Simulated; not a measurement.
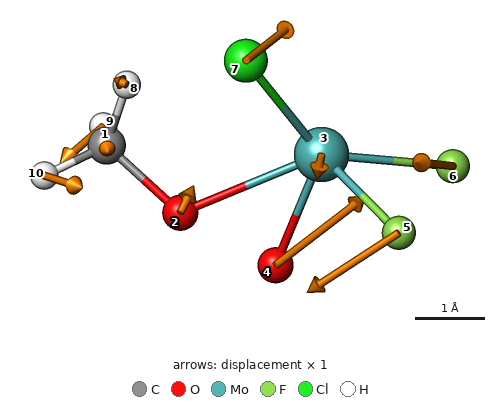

A relaxation of CH3ClF2MoO2 (coarse preliminary run). The starting structure is drawn; orange arrows show the displacements, at their true length. The two geometries are superimposed by the best rigid fit.

A ball-and-stick model, seen from a free direction.

The start comes from a force field.

All numbers below come from RKS PBE-D4/def2-SVP. (force threshold 0.03 eV/Å; at most 200 steps)

Question: What happened in the run?

Answer: Over 24 accepted moves (25 points after the start) the energy falls by 8.396 eV. The largest force component goes from 7.3 to 0.015 eV/Å. The line search rejected the trial step at point 17 of the run, counted from 0. The largest move after the best rigid fit is that of O4, 1.89 Å. Largest moves by element: O 1.89 Å, F 1.80 Å, Cl 1.69 Å, H 1.05 Å, Mo 0.44 Å, C 0.31 Å. Some distances before and after: O2–O4 1.643 → 2.739 Å, O2–Mo3 2.281 → 1.854 Å, Mo3–O4 1.940 → 1.672 Å, Mo3–F6 2.095 → 1.866 Å. Among the angles between lasting bonds that change: O2–Mo3–O4 44.9° → 101.8°, F6–Mo3–Cl7 137.2° → 84.3°, F5–Mo3–Cl7 102.6° → 142.4°. Among other motions, groups turn about C1–O2 by about 75°.

Timing: the run behind this (10 atoms in its input) took 70 s of wall time on 4 threads of Arm Neoverse V1. The command was `dft run in.yaml --threads 4 --pin off --events-out ev --progress --plain --max-ram 11315MiB`. The host was shared, so the time is rough. The program was a development build.
